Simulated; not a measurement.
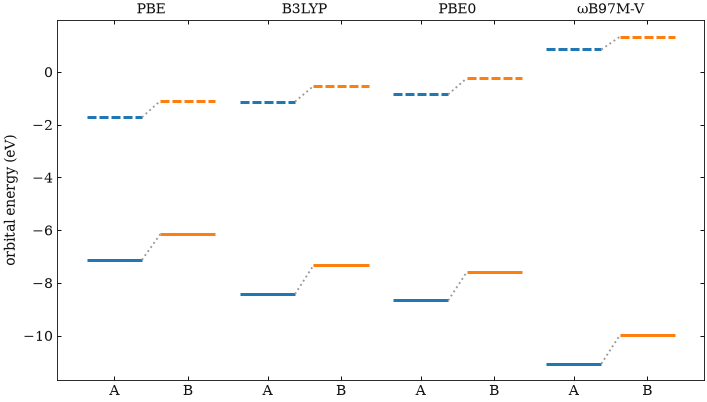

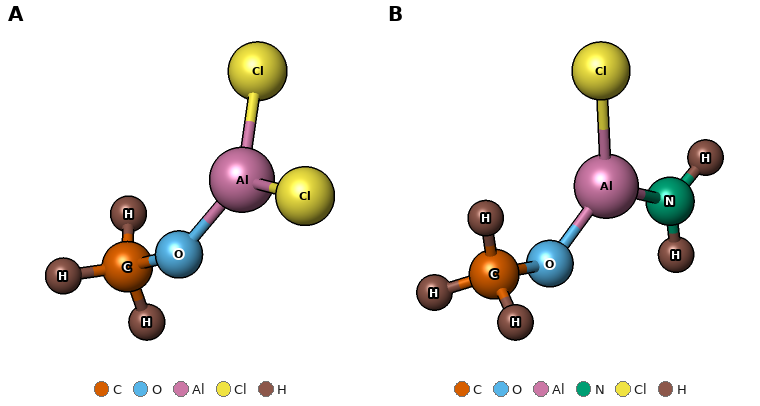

One change: A, CH₃AlCl₂O (SMILES C[O][Al]([Cl])[Cl]), becomes B, CH₅AlClNO (SMILES C[O][Al]([NH2])[Cl]). Cl on Al is replaced by NH₂. HOMO (solid) and LUMO (dashed) computed in def2-TZVPP at PBE0-D4/def2-TZVP geometries, both minima by their frequencies, gas phase. Empty levels above zero depend strongly on the basis.

Q: What does the change do to HOMO and LUMO?

A: PBE: the HOMO rises by 0.98 eV, the LUMO rises by 0.62 eV, and the separation goes from 5.41 to 5.06 eV. B3LYP: the HOMO rises by 1.09 eV, the LUMO rises by 0.59 eV, and the separation goes from 7.30 to 6.80 eV. PBE0: the HOMO rises by 1.07 eV, the LUMO rises by 0.61 eV, and the separation goes from 7.82 to 7.36 eV. ωB97M-V: the HOMO rises by 1.08 eV, the LUMO rises by 0.48 eV, and the separation goes from 11.92 to 11.32 eV.

Q: Do the functionals agree on the effect?

A: They agree on the direction for both levels; the HOMO shift lies between 0.98 and 1.09 eV and the LUMO shift between 0.48 and 0.62 eV, while the separations themselves differ by up to 6.5 eV between functionals.

Note: one conformer of each flexible molecule.
